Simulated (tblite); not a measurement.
# C6H8O2Si: the cost of one run

Programs: tblite 0.8.0 and PySCF 2.14.0, with density-fitted response routines of our own. Each step states its level of theory. These are calculated values for one molecule in the gas phase, unless marked as measured. Atoms count from 0, in the outputs and in this text.

## 1. The molecule as given

17 atoms, charge 0, multiplicity 1; geometry from: force field or distance geometry start.

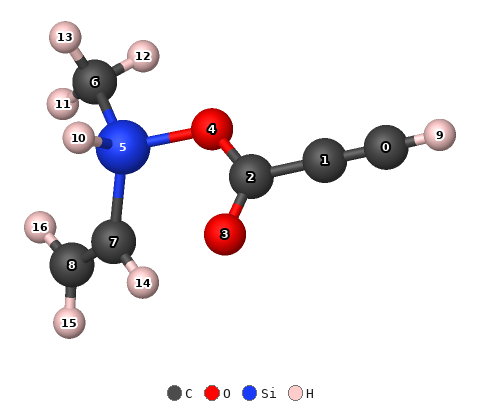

As it starts; carbon dark grey, oxygen red, silicon blue, hydrogen pink, atoms numbered.

## 2. Relaxing the molecule with GFN2-xTB

What the job is given:

```
{"job": {"kind": "relax", "xc": "GFN2-xTB", "basis": "xTB"}, "charge": 0, "multiplicity": 1}
C      4.462200    -0.833300    -0.005000
C      3.280600    -0.751500     0.264500
C      1.891300    -0.667300     0.635200
O      1.376300    -1.639700     1.223400
O      1.154600     0.456300     0.326500
Si    -0.543300     0.591700     0.737400
C     -1.262200     2.056000    -0.119800
C     -1.389100    -0.993000     0.420800
C     -2.627500    -1.091000    -0.058300
H      5.490200    -0.885000    -0.258700
H     -0.602300     0.790900     2.207700
H     -2.259600     1.914300    -0.539800
H     -0.578700     2.359800    -0.934000
H     -1.243900     2.914600     0.609000
H     -0.887800    -1.926800     0.619100
H     -3.055000    -2.086200    -0.204700
H     -3.212900    -0.197800    -0.283700
```

Run with:

```
> OMP_NUM_THREADS=1 python probes_run.py task.json out
```

This one command runs all jobs of the session in turn.

Q: Estimate the wall time of this first job on 1 thread of Arm Neoverse V1, shared host.

About 1 s.
